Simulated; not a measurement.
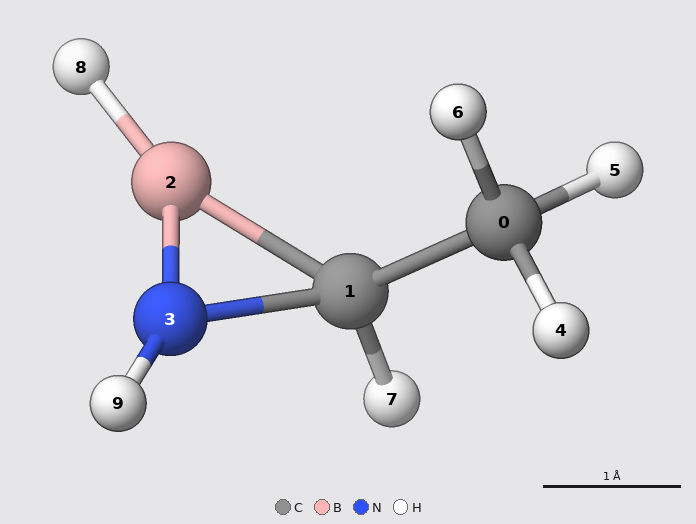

The structure as it stands in the input. Atoms are numbered from 0, in the order of the input.

Input:

```yaml
crystal:
  periodic: [false, false, false]
  atoms:
    - {symbol: C, position_ang: [-0.871654, 0.715419, -0.584831]}
    - {symbol: C, position_ang: [-0.193874, -0.495063, 0.002501]}
    - {symbol: B, position_ang: [0.728779, -0.451646, 1.264223]}
    - {symbol: N, position_ang: [1.273091, -0.527900, 0.038373]}
    - {symbol: H, position_ang: [-0.847632, 0.709123, -1.680423]}
    - {symbol: H, position_ang: [-1.921734, 0.746365, -0.281041]}
    - {symbol: H, position_ang: [-0.397776, 1.639535, -0.244031]}
    - {symbol: H, position_ang: [-0.661122, -1.438795, -0.287790]}
    - {symbol: H, position_ang: [0.968584, -0.379493, 2.421423]}
    - {symbol: H, position_ang: [2.006439, -0.568748, -0.645405]}
basis:
  gaussian: {orbitals: def2-SVP}
hamiltonian: {xc: {name: PBE}, dispersion: d4}
md: {timestep: 0.5 fs, n_steps: 30, ensemble: nve, temperature: 700, initial_velocities: maxwell_boltzmann, seed: 479}
```

It was started with:

```sh
dft run in.yaml --threads 2 --pin off --events-out ev --progress --plain --max-ram 4352MiB
```

Result (its end):

```
mean field -4327.88894944 eV, -159.0469853434 hartree, gradient 3.3e-5 eV, S^2 0.000000; 1 other end points of the search recorded, 0 dependent functions left out
the calculation of the forces begins
reference -4327.88898321 eV, -159.0469865843 hartree; 15, 15 occupied and 71, 71 virtual orbitals, 990 factors
md step    30: t =    15.00 fs  T =   385.4 K  F+E_penalty+E_count = -4328.03494288 eV  E_kin = 0.398528 eV  conserved = -4327.63641469 eV  (28 SCF iters, 3 dispersion substeps)
Total energy: -4328.03497665 eV, -159.0523517443 hartree
Atom 0 at    -0.950304     0.750444    -0.627933 Å, force     1.816595    -0.961899     0.682070 eV/Å
Atom 1 at    -0.181673    -0.459925     0.016758 Å, force    -0.897625    -0.317072    -1.365098 eV/Å
Atom 2 at     0.744568    -0.435307     1.285161 Å, force     0.133489    -1.003152    -0.418684 eV/Å
Atom 3 at     1.347134    -0.600509     0.043483 Å, force    -1.331543     0.766635     0.898289 eV/Å
Atom 4 at    -1.035078     0.695521    -1.722938 Å, force     0.258530     0.013295    -0.323859 eV/Å
Atom 5 at    -1.952316     0.739306    -0.249899 Å, force    -1.294788    -0.130982     0.543839 eV/Å
Atom 6 at    -0.517464     1.695275    -0.298238 Å, force     0.308832     0.669637    -0.123891 eV/Å
Atom 7 at    -0.798291    -1.389605    -0.323487 Å, force     1.255200     0.686008     0.593097 eV/Å
Atom 8 at     0.885927    -0.596545     2.492174 Å, force     0.120583     0.467714    -0.419479 eV/Å
Atom 9 at     2.157551    -0.438263    -0.566713 Å, force    -0.369272    -0.190184    -0.066284 eV/Å
Dipole moment:     0.124544     0.099809    -0.212513 e Å
```

Self-consistency was reached.

The run behind this (10 atoms in its input) needed 40 s of wall time on 2 threads of Arm Neoverse V1. The host was shared with other jobs. The program was a development build.
